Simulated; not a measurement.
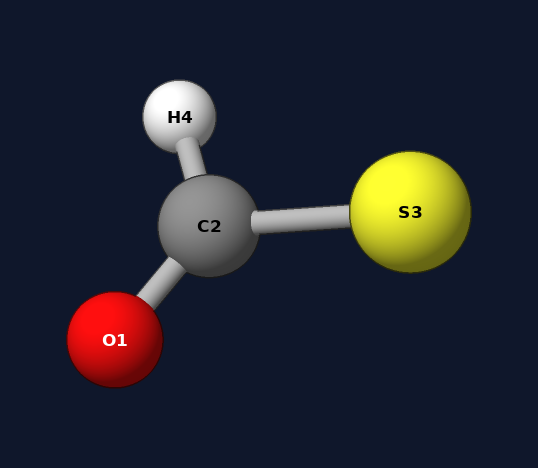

The questions are on Mulliken charges. The species is neutral and a spin doublet. The geometry was computed by an optimisation with PBE0-D4/def2-TZVP. No frequency run is at hand to confirm it as a minimum. Method: UKS PBE0-D4/def2-TZVP.

Give the Mulliken charges atom by atom.

```
atom  value (e)
  O1      −0.25
  C2       0.11
  S3       0.04
  H4       0.11
```

Mulliken values depend strongly on the basis set and can even reverse the polarity of a bond.

The PBE0-D4/def2-TZVP run behind this (4 atoms in its input) needed 28 s of wall time on 2 threads of Arm Neoverse V1. The host was shared, and the program was a development build.
